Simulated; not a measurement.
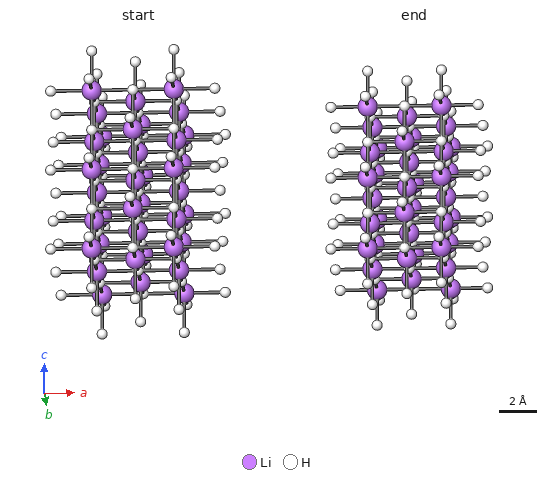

The structure of solid LiH (a generated structure, set up in Fm-3m) before (left) and after (right) a relaxation, at one scale.

The picture is a ball-and-stick view of the conventional cell (4 times the calculation's cell), repeated 1 × 2 × 2 with one cell outlined, seen from a free direction. Lengths and directions refer to the drawn axes.

Method: DFT, PBE, PAW with the program's default frozen-core files, scalar-relativistic; changed: basis.xc_grid = 1, scf.lower_state_search = "off".

The input:
```yaml
crystal:
  lattice:
    - [0.0, 2.2322827293, 2.2322827293]
    - [2.2322827293, 0.0, 2.2322827293]
    - [2.2322827293, 2.2322827293, 0.0]
  atoms:
    - { symbol: Li, position: [0.0, 0.0, 0.0] }
    - { symbol: H, position: [0.5, 0.5, 0.5] }
kpoints:
  mp_grid: { grid: [14, 14, 14] }
scf:
  occupations: { method: fermi_dirac, width: 0.08 }
  lower_state_search: "off"
hamiltonian:
  xc: pbe
  pseudopotentials: { kind: paw }
output:
  forces: true
  stress: true
  write_density: true
  write_potential: true
  elf: true
  volumetric_format: npy
relax:
  f_tol: 0.005
  max_steps: 80
  cell: {}
basis:
  xc_grid: 1
```

Launched with:
```bash
dft run input.yaml --threads 1 --pin off --max-ram 2048MiB --backend cpu --events-out ev --progress --plain --runs-dir out
```

What changed between the two?

Answer. The atoms keep their places relative to the cell (all moves are under 0.005 Å). Cell: a = b = c 4.465 → 4.007 Å (−10.2 %). Volume −27.7 %. Some distances before and after: Li1–H2 2.232 → 2.003 Å. The space group stays Fm-3m (No. 225). After 5 accepted moves (7 points after the start) the energy has fallen by 83.2 meV per atom. All forces vanish by symmetry, so only the cell relaxes. The pressure goes from −6.85 to 0.00 GPa. At 2 points the geometry stayed and the basis and grid were re-selected for the new cell (energy shift of 0.8 meV per atom at most each time). Cost: 7.3 s on 1 thread of AMD EPYC 7R13 Processor (Zen 3), with other jobs on the host, peak memory 0.34 GiB.
